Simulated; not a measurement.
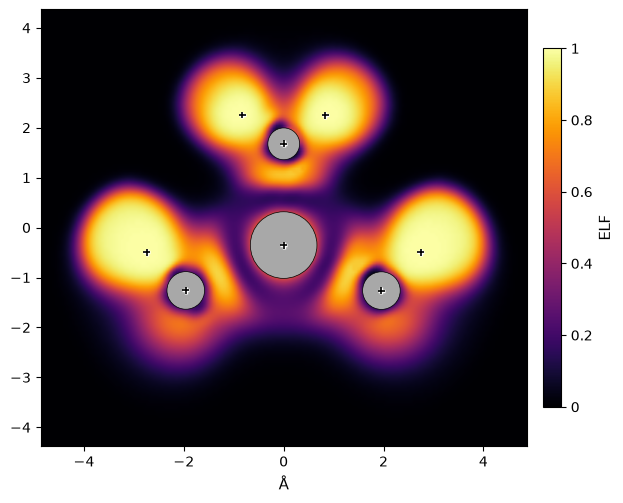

The ELF on a plane through atoms (crosses mark nuclei in the plane; grey discs cover the cores).

The calculation used an electronic-structure code, isolated molecule in a Gaussian basis; Kohn-Sham density functional theory, functional PBE0.

Candidates:
A. CF₃NOTi
B. BrH₂In
C. C₂H₈InN

### Which system is this?

Candidate C: C₂H₈InN on the plane of atoms H11, N4 and H12, which holds C, In, N and H. In–N (2.03 Å): the ELF peaks at about 0.85 in the valence shell of N, 0.6 Å from its nucleus, and drops to about 0.15 between the two atoms. C–In (2.16 Å): the ELF peaks at about 0.90 in the valence shell of C, 0.7 Å from its nucleus, and drops to about 0.20 between the two atoms.

Time and hardware: 3 timed runs behind this (inputs of 4 to 12 atoms) needed 2.5 to 6.6 s of wall time each, on 2 threads of Arm Neoverse V2 or Intel Xeon 6975P-C (Granite Rapids). The hosts were shared, and the program was a development build.
